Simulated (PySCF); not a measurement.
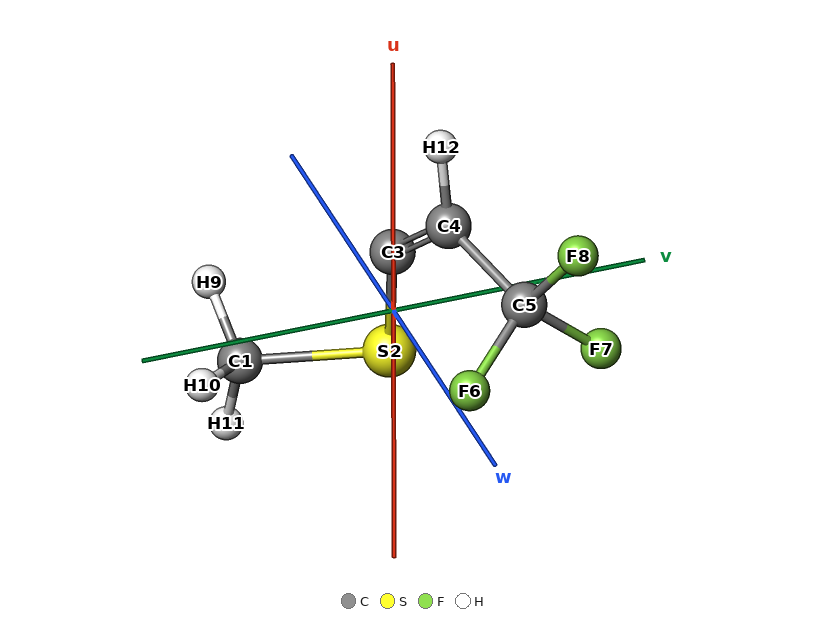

The lines u, v and w are the principal axes of the g tensor. State: neutral, doublet. Computed geometry: GFN2-xTB optimisation. No frequency run is at hand to confirm it as a minimum. Method: UKS B3LYP, pcH-1 on C F H S, non-relativistic, mean-field spin-orbit, GIAO (PySCF 2.14.0).

### Along which axis does g lie farthest from the free-electron value?

Along v: the shift is 3556 ppm.

Give the principal values and shifts.

```json
{"axis": "u", "g": "2.00276", "shift (ppm)": "437"}
{"axis": "v", "g": "2.00588", "shift (ppm)": "3556"}
{"axis": "w", "g": "2.00118", "shift (ppm)": "−1141"}
```

Timing: the PySCF run behind this (12 atoms in its input) took 80 s of wall time on one thread of Intel Xeon Platinum 8259CL, with a peak memory of 0.94 GiB. The host was shared, so the time is rough.
